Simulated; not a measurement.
# Electron bands of 1T-CdCl₂ bilayer in an electric field

1T-CdCl₂ bilayer, a = 3.851 Å in the plane. A PBE calculation by the program (a plane-wave cutoff of 420 eV and 12 × 12 × 1 k-points). The field stands at right angles to the layer. Each panel has its zero at its own valence-band top.

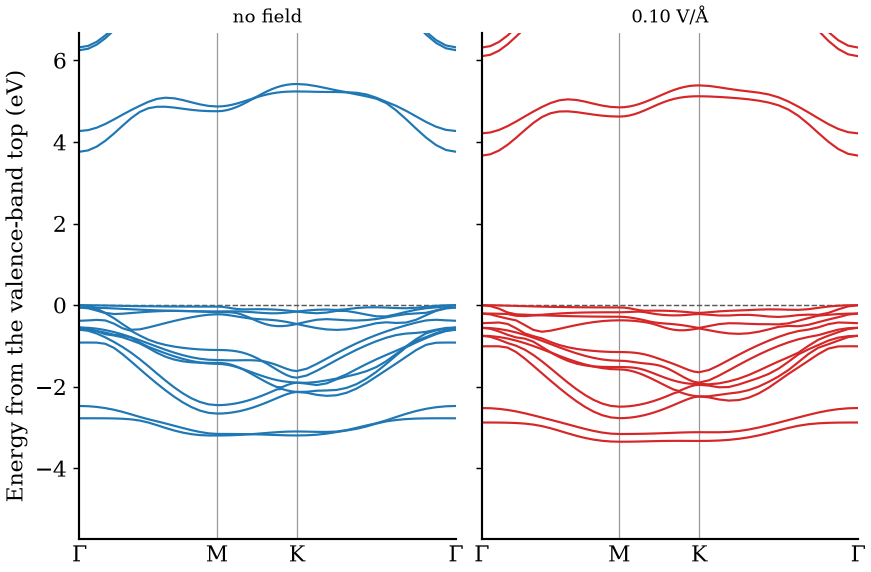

```
   field  gap on the path (eV)  smallest vertical gap (eV)  valence top  conduction bottom
no field                  3.76                        3.76            Γ                  Γ
0.10 V/Å                  3.67                        3.67            Γ                  Γ
```

The gap on this path is largest with no field, 3.76 eV, and smallest with 0.10 V/Å, 3.67 eV. Gaps from PBE tend to fall short of measured ones, often by a third or more. The run leaves out spin–orbit coupling, which splits some of these bands by up to a few tenths of an eV.

Wall times of the underlying runs (PBE-D3(BJ), CdCl2, 6 atoms, k-mesh 12×12×1, cutoff 420 eV), all on 4 threads of AMD EPYC 7R13 (Zen 3), shared host:

| run | wall time |
| --- | --- |
| SCF, bands and DOS | 17 s |
| SCF and bands | 10 s |
